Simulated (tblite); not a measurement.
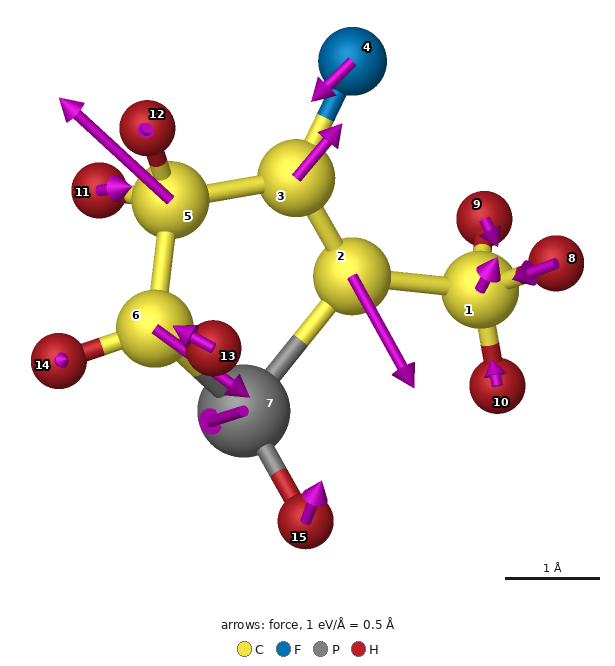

Starting geometry of C5H8FP with the computed forces as purple arrows. A ball-and-stick model, seen at a tilt.

Method: tblite 0.8.0, GFN2-xTB geometry optimisation, gas phase. 

**Is this structure relaxed? If not, where do the atoms go?**

It isn't relaxed: the largest force vector, on C5, is 3.30 eV/Å. The final displacements have little in common with the starting forces (cosine between the two patterns 0.14). The energy falls by 0.937 eV in 118 geometry steps. H15 moves most after the best rigid fit: 1.85 Å. By element the largest moves are H 1.85 Å, P 0.81 Å, F 0.65 Å, C 0.40 Å. Near-neighbour distances that change, for instance: C5–H11 1.138 → 1.092 Å, C1–H8 1.133 → 1.090 Å, C3–F4 1.389 → 1.351 Å, C3–C5 1.460 → 1.496 Å. Bond angles that change, for instance: C2–P7–H15 112.6° → 94.3°, C6–P7–H15 112.4° → 95.9°, C5–C6–P7 95.5° → 108.2°. Groups turn about C5–C6 by about 75°, C6–P7 by about 70°, C1–C2 by about 55°.
